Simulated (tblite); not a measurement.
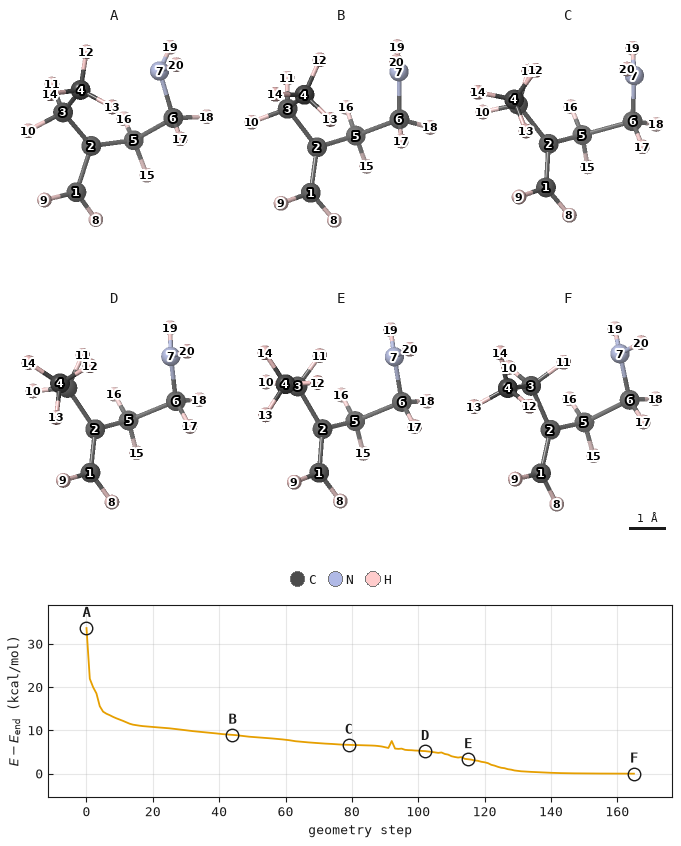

Frames of a relaxation of C₆H₁₃N (charge +1, multiplicity 2), marked on the history of the run. A ball-and-stick model, seen at a tilt.

Theory: GFN2-xTB geometry optimisation, gas phase (tblite). 

### Describe the path.

The energy falls by 33.7 kcal/mol in 165 geometry steps. H13 moves most after the best rigid fit: 2.69 Å. By element the largest moves are H 2.69 Å, C 0.88 Å, N 0.24 Å. Among the contacts that change: C5–C6 1.479 → 1.549 Å, N7–H20 1.068 → 1.012 Å, C3–H10 1.145 → 1.095 Å, C6–H17 1.135 → 1.092 Å. Bond angles that change, for instance: C3–C2–C5 131.8° → 114.2°, C6–N7–H20 105.8° → 115.9°, C1–C2–C3 115.6° → 124.5°. Among other motions, groups turn about C2–C3 by about 100°, C3–C4 by about 55°. Cost: 0.92 s on 1 thread of Arm Neoverse V2, with other jobs on the host. From step 0 to 44: H8 moves most (0.57 Å), energy −24.7 kcal/mol. From step 44 to 79: H13 moves most (0.99 Å), energy −2.33 kcal/mol. From step 79 to 102: H13 moves most (0.44 Å), energy −1.44 kcal/mol. From step 102 to 115: H13 moves most (0.51 Å), energy −1.88 kcal/mol. From step 115 to 165: H12 moves most (0.73 Å), energy −3.34 kcal/mol.

```json
{"step": "0", "E − E(0), kcal/mol": "0.00"}
{"step": "1", "E − E(0), kcal/mol": "-11.73"}
{"step": "2", "E − E(0), kcal/mol": "-13.68"}
{"step": "3", "E − E(0), kcal/mol": "-15.12"}
{"step": "4", "E − E(0), kcal/mol": "-18.07"}
{"step": "5", "E − E(0), kcal/mol": "-19.33"}
{"step": "6", "E − E(0), kcal/mol": "-19.81"}
{"step": "7", "E − E(0), kcal/mol": "-20.15"}
{"step": "8", "E − E(0), kcal/mol": "-20.54"}
{"step": "9", "E − E(0), kcal/mol": "-20.87"}
{"step": "10", "E − E(0), kcal/mol": "-21.17"}
{"step": "18", "E − E(0), kcal/mol": "-22.75"}
{"step": "26", "E − E(0), kcal/mol": "-23.28"}
{"step": "34", "E − E(0), kcal/mol": "-23.98"}
{"step": "43", "E − E(0), kcal/mol": "-24.63"}
{"step": "51", "E − E(0), kcal/mol": "-25.23"}
{"step": "59", "E − E(0), kcal/mol": "-25.75"}
{"step": "67", "E − E(0), kcal/mol": "-26.45"}
{"step": "75", "E − E(0), kcal/mol": "-26.86"}
{"step": "83", "E − E(0), kcal/mol": "-27.09"}
{"step": "92", "E − E(0), kcal/mol": "-26.13"}
{"step": "100", "E − E(0), kcal/mol": "-28.35"}
{"step": "108", "E − E(0), kcal/mol": "-29.12"}
{"step": "116", "E − E(0), kcal/mol": "-30.43"}
{"step": "124", "E − E(0), kcal/mol": "-32.09"}
{"step": "132", "E − E(0), kcal/mol": "-33.18"}
{"step": "141", "E − E(0), kcal/mol": "-33.50"}
{"step": "149", "E − E(0), kcal/mol": "-33.62"}
{"step": "157", "E − E(0), kcal/mol": "-33.66"}
{"step": "165", "E − E(0), kcal/mol": "-33.68"}
```
